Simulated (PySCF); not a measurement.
## Electronic structure of C$_{5}$H$_{8}$AlBCl$_{2}$ in real space

Input

```
{"job": {"kind": "nmr", "xc": "PBE0", "basis": "pcSseg-1"}, "charge": 0, "multiplicity": 1}
Cl     2.242800     2.233650    -0.053259
B      2.731860     0.439609    -0.125696
Cl     4.358254     0.109250    -0.515072
C      1.465256    -0.314925    -0.176181
C      0.707862    -1.215205     0.453516
C     -0.710457    -1.443625     0.046337
C     -1.583004    -0.345103     0.695058
C     -1.418731     1.019554     0.000578
Al     0.360839     1.292758    -0.888613
H      1.037707    -1.716055     1.359591
H     -1.059010    -2.426949     0.364361
H     -0.805238    -1.357646    -1.040078
H     -1.304153    -0.260194     1.747538
H     -2.628461    -0.663313     0.656045
H     -1.804754     1.797498     0.671261
H     -2.092181     1.043018    -0.871857
H      0.494412     1.819708    -2.333438
```

Launched as:

```sh
OMP_NUM_THREADS=1 python probes_run.py task.json out
```

Geometry: GFN2-xTB.

The calculation used PBE0/pcSseg-1, SCF density, gas phase, non-relativistic (PySCF 2.14.0).

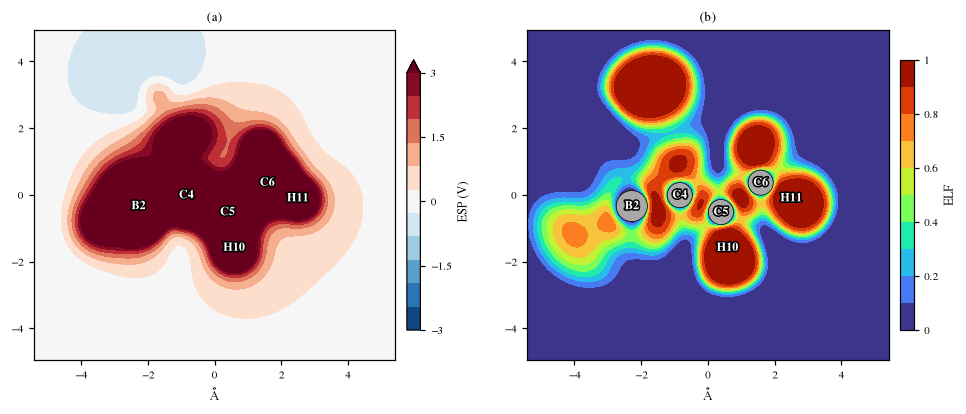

Figure 1. (a) electrostatic potential; (b) electron localisation function on the plane of atoms C4, C5 and H10. Grey discs cover the atomic cores in the ELF map.

What does the map show?

Answer.
- Atoms in the plane: B, C and H.
- C–C (1.33 Å): the ELF peaks at about 0.90 between the atoms: a multiple bond.
- C–B (1.48 Å): the ELF peaks at about 0.95 between the atoms: a covalent bond.
- C–H (1.09 Å): the ELF climbs to about 1 towards the hydrogen, as it does in any bond to H: an ordinary covalent bond to hydrogen.
- C–C (1.49 Å): the ELF peaks at about 0.95 between the atoms (a covalent bond).
- In this plane, outside the dense part of the molecule, the potential is most negative (−0.7 V) near H17, which lies off the plane.

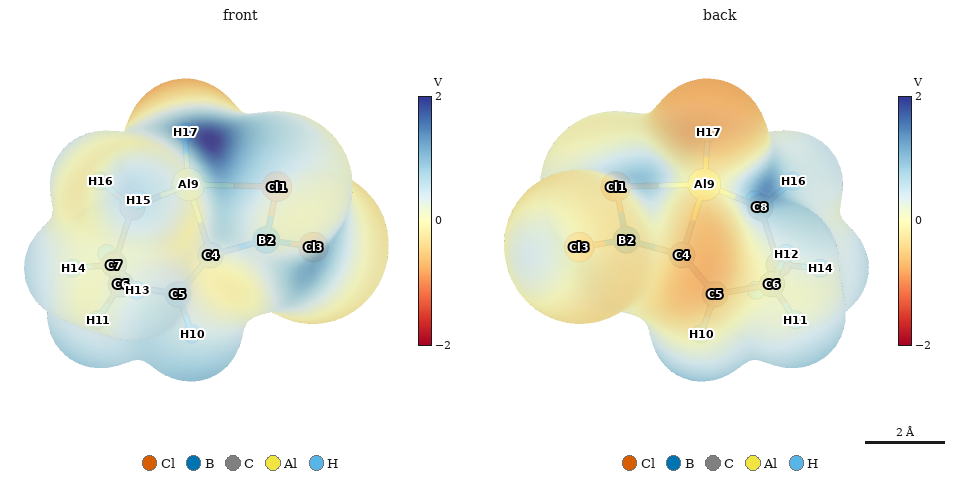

Figure 2. The molecular electrostatic potential painted on the density surface at 0.002 e/bohr³, seen from the front and from behind; red is negative and blue positive.

Which sites attract a positive test charge, and which a negative one?

Answer. A positive charge is drawn to the negative regions and a negative charge to the positive ones. The most negative region (about −0.7 V) lies over C4 and H17, the most positive (about +1.8 V) over Al9. Cl3 shows a σ-hole: about +0.4 V at the tip opposite its bond, against about −0.2 V on its flanks.

How polar is the molecule by this calculation?

Answer. Its dipole moment is 1.93 D.

Run time: the PBE0/pcSseg-1 NMR shielding run behind this (17 atoms in its input) took 99 s on one thread of Arm Neoverse N1, with a peak memory of 0.96 GiB. The host was shared with other jobs, which can slow a run.
